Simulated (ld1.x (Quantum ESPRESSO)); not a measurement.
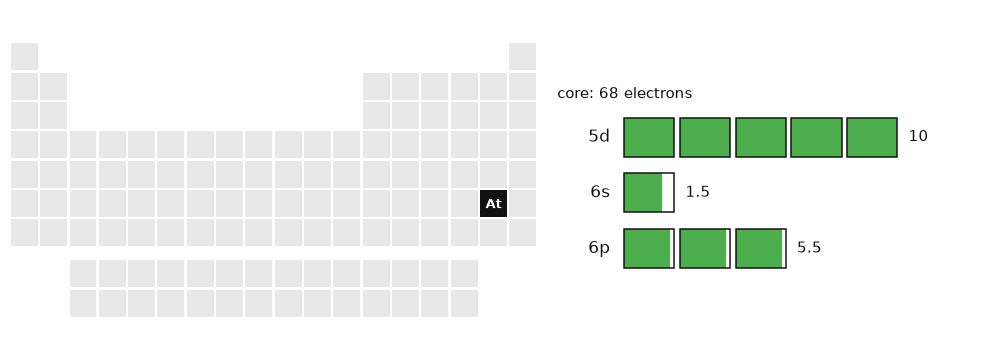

Fig. 1: Left, the place of astatine in the periodic table; right, the valence shells of the reference configuration: a box for each of the 2l + 1 orbitals, shaded by the share of the shell that is filled, with the electron count at the right.

**Run report: At, pseudopotential generation (part 1 of 2)**

- system: astatine (At, Z = 85), core [Xe] 4f14, reference valence 5d10 6s1.5 6p5.5, valence charge 17.
- method: PAW potential, PW91, scalar-relativistic, made with ld1.x (Quantum ESPRESSO) 7.5

## The input
```
 &input
   title='At', zed=85., rel=1, dft='PW91', iswitch=3,
   config='[Xe] 4f14 5d10 6s1.5 6p5.5',
   nld=3, rlderiv=2.75, eminld=-5.0, emaxld=5.0, deld=0.02
 /
 &inputp
   pseudotype=3, lpaw=.true., tm=.true., lloc=-1, rcloc=1.65,
   nlcc=.true., new_core_ps=.true., rcore=1.00,
   which_augfun='PSQ', rmatch_augfun_nc=.true.,
   file_pseudopw='At.UPF', file_wfcaegen='ae.wfc', file_wfcncgen='nc.wfc', file_beta='beta', file_chi='chi', file_wfcusgen='us.wfc'
 /
6
6S  1  0   1.50   0.00  1.25  1.75  0.0
6S  1  0   0.00  -0.60  1.25  1.75  0.0
6P  2  1   5.50   0.00  2.00  2.55  0.0
6P  2  1   0.00   3.20  2.00  2.55  0.0
5D  3  2  10.00   0.00  0.90  1.00  0.0
5D  3  2   0.00   0.20  0.90  1.00  0.0
 &test
   configts(1)='5d10 6s1.5 6p5.5'
 /
```

## Input of the test run
```
 &input
   title='At', zed=85., rel=1, dft='PW91', iswitch=2,
   config='[Xe] 4f14 5d10 6s1.5 6p5.5'
 /
 &test
   file_pseudo='At.UPF', nconf=8,
   configts(1)='5d10 6s1.5 6p5.5',
   configts(2)='5d10 6s2 6p5',
   configts(3)='5d10 6s2 6p4',
   configts(4)='5d10 6s2 6p3',
   configts(5)='5d10 6s1 6p5',
   configts(6)='5d10 6s1 6p6',
   configts(7)='5d10 6s2 6p1',
   configts(8)='5d9 6s2 6p6'
 /
```

Run as:
```bash
ld1.x < At.in > At.out
```

## Output
```
     Program LD1 v.7.5
     --------------------------- All-electron run ----------------------------

     At
     scalar relativistic calculation

     atomic number is 85.00
     dft =PW91   lsd =0 sic =0 latt =0  beta=0.20 tr2=1.0E-14
     Exchange-correlation= PW91
                           (   1   4   2   2   0   0   0)
     mesh =1285 r(mesh) = 100.21809 a.u. xmin = -7.00 dx = 0.01250
     1 Ry =  13.60569312 eV, c = 137.03599908

     n l     nl                  e(Ry)          e(Ha)          e(eV)
     1 0     1S 1( 2.00)     -7052.4126     -3526.2063    -95952.9618
     2 0     2S 1( 2.00)     -1278.5726      -639.2863    -17395.8661
     2 1     2P 1( 6.00)     -1087.0602      -543.5301    -14790.2069
     3 0     3S 1( 2.00)      -312.0032      -156.0016     -4245.0199
     3 1     3P 1( 6.00)      -257.6932      -128.8466     -3506.0943
     4 0     4S 1( 2.00)       -73.5315       -36.7657     -1000.4469
     4 1     4P 1( 6.00)       -55.7521       -27.8760      -758.5458
     3 2     3D 1(10.00)      -204.9330      -102.4665     -2788.2549
     5 0     5S 1( 2.00)       -13.7783        -6.8892      -187.4640
     5 1     5P 1( 6.00)        -8.6521        -4.3261      -117.7179
     4 2     4D 1(10.00)       -35.9878       -17.9939      -489.6388
     4 3     4F 1(14.00)       -14.3659        -7.1830      -195.4583
     5 2     5D 1(10.00)        -2.9724        -1.4862       -40.4415
     6 0     6S 1( 1.50)        -1.4647        -0.7323       -19.9281
     6 1     6P 1( 5.50)        -0.5169        -0.2585        -7.0331

     final scf error:  3.8E-15 reached in  33 iterations

     Etot =  -45739.404401 Ry,  -22869.702200 Ha, -622316.299908 eV

     Ekin =   52291.992944 Ry,   26145.996472 Ha,  711468.808783 eV
     Encl = -114638.330483 Ry,  -57319.165241 Ha,-1559733.944678 eV
     Eh   =   17433.130879 Ry,    8716.565439 Ha,  237189.828912 eV
     Exc  =    -826.197741 Ry,    -413.098871 Ha,  -11240.992925 eV

     normalization and overlap integrals

     s(1S/1S) =  1.000000  <r> =   0.0153  <r2> =    0.0003  r(max) =   0.0093
     s(2S/2S) =  1.000000  <r> =   0.0643  <r2> =    0.0049  r(max) =   0.0541
     s(2P/2P) =  1.000000  <r> =   0.0588  <r2> =    0.0042  r(max) =   0.0454
     s(3S/3S) =  1.000000  <r> =   0.1659  <r2> =    0.0315  r(max) =   0.1526
     s(3P/3P) =  1.000000  <r> =   0.1685  <r2> =    0.0329  r(max) =   0.1545
     s(4S/4S) =  1.000000  <r> =   0.3632  <r2> =    0.1488  r(max) =   0.3438
     s(4P/4P) =  1.000000  <r> =   0.3884  <r2> =    0.1713  r(max) =   0.3614
     s(3D/3D) =  1.000000  <r> =   0.1528  <r2> =    0.0273  r(max) =   0.1249
     s(5S/5S) =  1.000000  <r> =   0.7882  <r2> =    0.6952  r(max) =   0.7370
     s(5P/5P) =  1.000000  <r> =   0.8946  <r2> =    0.9003  r(max) =   0.8145
     s(4D/4D) =  1.000000  <r> =   0.4064  <r2> =    0.1903  r(max) =   0.3706
     s(4F/4F) =  1.000000  <r> =   0.4177  <r2> =    0.2071  r(max) =   0.3270
     s(5D/5D) =  1.000000  <r> =   1.1210  <r2> =    1.4428  r(max) =   0.9703
     s(6S/6S) =  1.000000  <r> =   1.9431  <r2> =    4.2551  r(max) =   1.7029
     s(6P/6P) =  1.000000  <r> =   2.6051  <r2> =    7.8011  r(max) =   2.1594

     ------------------------ End of All-electron run ------------------------

     --------------------- Generating PAW atomic setup --------------------

      Generating local potential from pseudized AE potential:
      Matching radius rcloc =   1.6500

      Local pseudo, rcloc= 1.661 Estimated cut-off energy=     9.13 Ry

      Computing core charge for nlcc:

       r > 1.01 : true rho core
      Core charge pseudized with two Bessel functions
      Integrated core pseudo-charge :  17.76
      Wfc-us  6S rcutus= 1.746  Estimated cut-off energy=    14.74 Ry
      Wfc-us  6S rcutus= 1.746  Estimated cut-off energy=    15.94 Ry
      Wfc-us  6P rcutus= 2.540  Estimated cut-off energy=    12.03 Ry
      Wfc-us  6P rcutus= 2.540  Estimated cut-off energy=    23.61 Ry
      Wfc-us  5D rcutus= 1.007  Estimated cut-off energy=   110.15 Ry
      Wfc-us  5D rcutus= 1.007  Estimated cut-off energy=   116.05 Ry

     Required augmentation: PSQ   radius:    2.550000

     Q pseudized with Bessel functions
     Expected ecutrho=     521.2821 due to l1=  2   l2=  2

     Estimated PAW energy = -987.906952 Ryd

     The PAW screened D coefficients
     2.48237     2.06695     0.00000     0.00000     0.00000     0.00000
     2.06695     1.72164     0.00000     0.00000     0.00000     0.00000
     0.00000     0.00000     1.55856     1.67461     0.00000     0.00000
     0.00000     0.00000     1.67461     2.04791     0.00000     0.00000
     0.00000     0.00000     0.00000     0.00000    -2.10426    -1.60639
     0.00000     0.00000     0.00000     0.00000    -1.60639    -1.25870

     The PAW descreened D coefficients (US)
     2.46508     2.00066     0.00000     0.00000     0.00000     0.00000
     2.00066     1.62471     0.00000     0.00000     0.00000     0.00000
     0.00000     0.00000     0.61005     2.83977     0.00000     0.00000
     0.00000     0.00000     2.83977    -0.39932     0.00000     0.00000
     0.00000     0.00000     0.00000     0.00000    -2.35869    -1.89142
     0.00000     0.00000     0.00000     0.00000    -1.89142    -1.55204

     ------------------- End of pseudopotential generation -------------------

     --------------------------- All-electron run ----------------------------

     At
     scalar relativistic calculation

     atomic number is 85.00
     dft = SLA  PW   GGX  GGC   lsd =0 sic =0 latt =0  beta=0.20 tr2=1.0E-14
     Exchange-correlation=  SLA  PW   GGX  GGC
                           (   1   4   2   2   0   0   0)
     mesh =1285 r(mesh) = 100.21809 a.u. xmin = -7.00 dx = 0.01250
     1 Ry =  13.60569312 eV, c = 137.03599908

     n l     nl                  e(Ry)          e(Ha)          e(eV)
     1 0     1S 1( 2.00)     -7052.4126     -3526.2063    -95952.9618
     2 0     2S 1( 2.00)     -1278.5726      -639.2863    -17395.8661
     2 1     2P 1( 6.00)     -1087.0602      -543.5301    -14790.2069
     3 0     3S 1( 2.00)      -312.0032      -156.0016     -4245.0199
     3 1     3P 1( 6.00)      -257.6932      -128.8466     -3506.0943
     4 0     4S 1( 2.00)       -73.5315       -36.7657     -1000.4469
     4 1     4P 1( 6.00)       -55.7521       -27.8760      -758.5458
     3 2     3D 1(10.00)      -204.9330      -102.4665     -2788.2549
     5 0     5S 1( 2.00)       -13.7783        -6.8892      -187.4640
     5 1     5P 1( 6.00)        -8.6521        -4.3261      -117.7179
     4 2     4D 1(10.00)       -35.9878       -17.9939      -489.6388
     4 3     4F 1(14.00)       -14.3659        -7.1830      -195.4583
     5 2     5D 1(10.00)        -2.9724        -1.4862       -40.4415
     6 0     6S 1( 1.50)        -1.4647        -0.7323       -19.9281
     6 1     6P 1( 5.50)        -0.5169        -0.2585        -7.0331

     final scf error:  3.8E-15 reached in  33 iterations

     Etot =  -45739.404401 Ry,  -22869.702200 Ha, -622316.299908 eV

     Ekin =   52291.992944 Ry,   26145.996472 Ha,  711468.808783 eV
     Encl = -114638.330483 Ry,  -57319.165241 Ha,-1559733.944678 eV
     Eh   =   17433.130879 Ry,    8716.565439 Ha,  237189.828912 eV
     Exc  =    -826.197741 Ry,    -413.098871 Ha,  -11240.992925 eV

     normalization and overlap integrals

     s(1S/1S) =  1.000000  <r> =   0.0153  <r2> =    0.0003  r(max) =   0.0093
     s(2S/2S) =  1.000000  <r> =   0.0643  <r2> =    0.0049  r(max) =   0.0541
     s(2P/2P) =  1.000000  <r> =   0.0588  <r2> =    0.0042  r(max) =   0.0454
     s(3S/3S) =  1.000000  <r> =   0.1659  <r2> =    0.0315  r(max) =   0.1526
     s(3P/3P) =  1.000000  <r> =   0.1685  <r2> =    0.0329  r(max) =   0.1545
     s(4S/4S) =  1.000000  <r> =   0.3632  <r2> =    0.1488  r(max) =   0.3438
     s(4P/4P) =  1.000000  <r> =   0.3884  <r2> =    0.1713  r(max) =   0.3614
     s(3D/3D) =  1.000000  <r> =   0.1528  <r2> =    0.0273  r(max) =   0.1249
     s(5S/5S) =  1.000000  <r> =   0.7882  <r2> =    0.6952  r(max) =   0.7370
     s(5P/5P) =  1.000000  <r> =   0.8946  <r2> =    0.9003  r(max) =   0.8145
     s(4D/4D) =  1.000000  <r> =   0.4064  <r2> =    0.1903  r(max) =   0.3706
     s(4F/4F) =  1.000000  <r> =   0.4177  <r2> =    0.2071  r(max) =   0.3270
     s(5D/5D) =  1.000000  <r> =   1.1210  <r2> =    1.4428  r(max) =   0.9703
     s(6S/6S) =  1.000000  <r> =   1.9431  <r2> =    4.2551  r(max) =   1.7029
     s(6P/6P) =  1.000000  <r> =   2.6051  <r2> =    7.8011  r(max) =   2.1594

     ------------------------ End of All-electron run ------------------------

     Computing logarithmic derivative in   2.75555
     Computing logarithmic derivative in   2.75555
     Computing the partial wave expansion
     R is outside the sphere for l=    0 j= 0.00
     R is outside the sphere for l=    0 j= 0.00
     R is outside the sphere for l=    1 j= 0.00
     R is outside the sphere for l=    1 j= 0.00
     R is outside the sphere for l=    2 j= 0.00
     R is outside the sphere for l=    2 j= 0.00

     ---------------------- Testing the pseudopotential ----------------------

     At
     scalar relativistic calculation

     atomic number is 85.00   valence charge is 17.00
     dft = SLA  PW   GGX  GGC   lsd =0 sic =0 latt =0  beta=0.20 tr2=1.0E-14
     mesh =1285 r(mesh) = 100.21809 xmin = -7.00 dx = 0.01250

     n l     nl             e AE (Ry)        e PS (Ry)    De AE-PS (Ry)
     3 2     5D   1(10.00)       -2.97239       -2.97240        0.00001
     1 0     6S   1( 1.50)       -1.46469       -1.46470        0.00001
     2 1     6P   1( 5.50)       -0.51693       -0.51693        0.00000

     eps = 2.6E-15  iter =  5

     Etot =  -45739.404401 Ry,  -22869.702200 Ha, -622316.299908 eV
     Etotps =  -987.907017 Ry,    -493.953509 Ha,  -13441.159710 eV

     Ekin =     378.548146 Ry,     189.274073 Ha,    5150.409913 eV
     Encl =    -702.972994 Ry,    -351.486497 Ha,   -9564.434829 eV
     Ehrt =     162.715549 Ry,      81.357774 Ha,    2213.857824 eV
     Ecxc =    -826.197719 Ry,    -413.098859 Ha,  -11240.992617 eV
     (Ecc =     -45.966585 Ry,     -22.983293 Ha,    -625.407255 eV)

     ---------------------- End of pseudopotential test ----------------------
```

## Output of the test run (extracts)
```
     ---------------------- Testing the pseudopotential ----------------------

     At
     scalar relativistic calculation

     atomic number is 85.00   valence charge is 17.00
     dft =SLA  PW   GGX  GGC   lsd =0 sic =0 latt =0  beta=0.20 tr2=1.0E-14
     mesh =1285 r(mesh) = 100.21809 xmin = -7.00 dx = 0.01250

     n l     nl             e AE (Ry)        e PS (Ry)    De AE-PS (Ry)
     3 2     5D   1(10.00)       -2.97239       -2.97240        0.00001
     1 0     6S   1( 1.50)       -1.46469       -1.46470        0.00001
     2 1     6P   1( 5.50)       -0.51693       -0.51693        0.00000

     eps = 2.6E-15  iter =  5

     Etot =  -45739.404401 Ry,  -22869.702200 Ha, -622316.299908 eV
     Etotps =  -987.907017 Ry,    -493.953509 Ha,  -13441.159709 eV

     Ekin =     378.548146 Ry,     189.274073 Ha,    5150.409911 eV
     Encl =    -702.972994 Ry,    -351.486497 Ha,   -9564.434826 eV
     Ehrt =     162.715549 Ry,      81.357774 Ha,    2213.857824 eV
     Ecxc =    -826.197719 Ry,    -413.098859 Ha,  -11240.992617 eV
     (Ecc =     -45.966585 Ry,     -22.983293 Ha,    -625.407255 eV)

     ---------------------- End of pseudopotential test ----------------------

     ---------------------- Testing the pseudopotential ----------------------

     At
     scalar relativistic calculation

     atomic number is 85.00   valence charge is 17.00
     dft =SLA  PW   GGX  GGC   lsd =0 sic =0 latt =0  beta=0.20 tr2=1.0E-14
     mesh =1285 r(mesh) = 100.21809 xmin = -7.00 dx = 0.01250

     n l     nl             e AE (Ry)        e PS (Ry)    De AE-PS (Ry)
     3 2     5D   1(10.00)       -2.91508       -2.91482       -0.00025
     1 0     6S   1( 2.00)       -1.42948       -1.42943       -0.00006
     2 1     6P   1( 5.00)       -0.49379       -0.49377       -0.00002

     eps = 5.0E-15  iter = 14

     Etot =  -45739.875197 Ry,  -22869.937599 Ha, -622322.705420 eV
     Etotps =  -988.377891 Ry,    -494.188946 Ha,  -13447.566281 eV
     dEtot_ae =      -0.470796 Ry
     dEtot_ps =      -0.470874 Ry,   Delta E=       0.000078 Ry

     Ekin =     379.356268 Ry,     189.678134 Ha,    5161.404971 eV
     Encl =    -704.949294 Ry,    -352.474647 Ha,   -9591.323757 eV
     Ehrt =     163.494281 Ry,      81.747140 Ha,    2224.453014 eV
     Ecxc =    -826.279147 Ry,    -413.139574 Ha,  -11242.100509 eV
     (Ecc =     -45.966585 Ry,     -22.983293 Ha,    -625.407255 eV)

     ---------------------- End of pseudopotential test ----------------------

     ---------------------- Testing the pseudopotential ----------------------

     At
     scalar relativistic calculation

     atomic number is 85.00   valence charge is 17.00
     dft =SLA  PW   GGX  GGC   lsd =0 sic =0 latt =0  beta=0.20 tr2=1.0E-14
     mesh =1285 r(mesh) = 100.21809 xmin = -7.00 dx = 0.01250

     n l     nl             e AE (Ry)        e PS (Ry)    De AE-PS (Ry)
     3 2     5D   1(10.00)       -3.57423       -3.57431        0.00008
     1 0     6S   1( 2.00)       -2.05454       -2.05429       -0.00024
     2 1     6P   1( 4.00)       -1.06807       -1.06783       -0.00024

     eps = 4.2E-15  iter = 14

     Etot =  -45739.100367 Ry,  -22869.550184 Ha, -622312.163318 eV
     Etotps =  -987.602838 Ry,    -493.801419 Ha,  -13437.021134 eV
     dEtot_ae =       0.304034 Ry
     dEtot_ps =       0.304180 Ry,   Delta E=      -0.000146 Ry

     Ekin =     378.396069 Ry,     189.198034 Ha,    5148.340787 eV
     Encl =    -693.189801 Ry,    -346.594901 Ha,   -9431.327713 eV
     Ehrt =     152.902318 Ry,      76.451159 Ha,    2080.342021 eV
     Ecxc =    -825.711423 Ry,    -412.855712 Ha,  -11234.376230 eV
     (Ecc =     -45.966585 Ry,     -22.983293 Ha,    -625.407255 eV)

     ---------------------- End of pseudopotential test ----------------------

     ---------------------- Testing the pseudopotential ----------------------

     At
     scalar relativistic calculation

     atomic number is 85.00   valence charge is 17.00
     dft =SLA  PW   GGX  GGC   lsd =0 sic =0 latt =0  beta=0.20 tr2=1.0E-14
     mesh =1285 r(mesh) = 100.21809 xmin = -7.00 dx = 0.01250

     n l     nl             e AE (Ry)        e PS (Ry)    De AE-PS (Ry)
     3 2     5D   1(10.00)       -4.31480       -4.31554        0.00074
     1 0     6S   1( 2.00)       -2.74440       -2.74409       -0.00031
     2 1     6P   1( 3.00)       -1.70169       -1.70139       -0.00030

     eps = 5.2E-15  iter = 14

     Etot =  -45737.720472 Ry,  -22868.860236 Ha, -622293.388890 eV
     Etotps =  -986.222566 Ry,    -493.111283 Ha,  -13418.241578 eV
     dEtot_ae =       1.683929 Ry
     dEtot_ps =       1.684452 Ry,   Delta E=      -0.000523 Ry

     Ekin =     376.638081 Ry,     188.319040 Ha,    5124.422148 eV
     Encl =    -679.506932 Ry,    -339.753466 Ha,   -9245.162795 eV
     Ehrt =     141.705213 Ry,      70.852606 Ha,    1927.997637 eV
     Ecxc =    -825.058927 Ry,    -412.529463 Ha,  -11225.498569 eV
     (Ecc =     -45.966585 Ry,     -22.983293 Ha,    -625.407255 eV)

     ---------------------- End of pseudopotential test ----------------------

     ---------------------- Testing the pseudopotential ----------------------

     At
     scalar relativistic calculation

     atomic number is 85.00   valence charge is 17.00
     dft =SLA  PW   GGX  GGC   lsd =0 sic =0 latt =0  beta=0.20 tr2=1.0E-14
     mesh =1285 r(mesh) = 100.21809 xmin = -7.00 dx = 0.01250

     n l     nl             e AE (Ry)        e PS (Ry)    De AE-PS (Ry)
     3 2     5D   1(10.00)       -3.69162       -3.69236        0.00074
     1 0     6S   1( 1.00)       -2.12816       -2.12807       -0.00009
     2 1     6P   1( 5.00)       -1.12061       -1.12043       -0.00019

     eps = 3.0E-15  iter = 14

     Etot =  -45738.103449 Ry,  -22869.051724 Ha, -622298.599551 eV
     Etotps =  -986.605698 Ry,    -493.302849 Ha,  -13423.454357 eV
     dEtot_ae =       1.300952 Ry
     dEtot_ps =       1.301319 Ry,   Delta E=      -0.000367 Ry

     Ekin =     376.676416 Ry,     188.338208 Ha,    5124.943721 eV
     Encl =    -689.078382 Ry,    -344.539191 Ha,   -9375.389009 eV
     Ehrt =     151.333116 Ry,      75.666558 Ha,    2058.991939 eV
     Ecxc =    -825.536847 Ry,    -412.768424 Ha,  -11232.001008 eV
     (Ecc =     -45.966585 Ry,     -22.983293 Ha,    -625.407255 eV)

     ---------------------- End of pseudopotential test ----------------------

     ---------------------- Testing the pseudopotential ----------------------

     At
     scalar relativistic calculation

     atomic number is 85.00   valence charge is 17.00
     dft =SLA  PW   GGX  GGC   lsd =0 sic =0 latt =0  beta=0.20 tr2=1.0E-14
     mesh =1285 r(mesh) = 100.21809 xmin = -7.00 dx = 0.01250

     n l     nl             e AE (Ry)        e PS (Ry)    De AE-PS (Ry)
     3 2     5D   1(10.00)       -3.02853       -3.02873        0.00020
     1 0     6S   1( 1.00)       -1.49889       -1.49894        0.00005
     2 1     6P   1( 6.00)       -0.53943       -0.53946        0.00003

     eps = 5.1E-15  iter = 12

     Etot =  -45738.927671 Ry,  -22869.463836 Ha, -622309.813670 eV
     Etotps =  -987.430196 Ry,    -493.715098 Ha,  -13434.672232 eV
     dEtot_ae =       0.476730 Ry
     dEtot_ps =       0.476821 Ry,   Delta E=      -0.000091 Ry

     Ekin =     377.750238 Ry,     188.875119 Ha,    5139.553810 eV
     Encl =    -701.021543 Ry,    -350.510772 Ha,   -9537.883993 eV
     Ehrt =     161.961414 Ry,      80.980707 Ha,    2203.597300 eV
     Ecxc =    -826.120305 Ry,    -413.060152 Ha,  -11239.939348 eV
     (Ecc =     -45.966585 Ry,     -22.983293 Ha,    -625.407255 eV)

     ---------------------- End of pseudopotential test ----------------------
```

(Continued in part 2.) Outcome of the run: generated, with a ghost state.

Run time: the calculation behind this needed 2.8 s of wall time on one thread (processor not recorded).
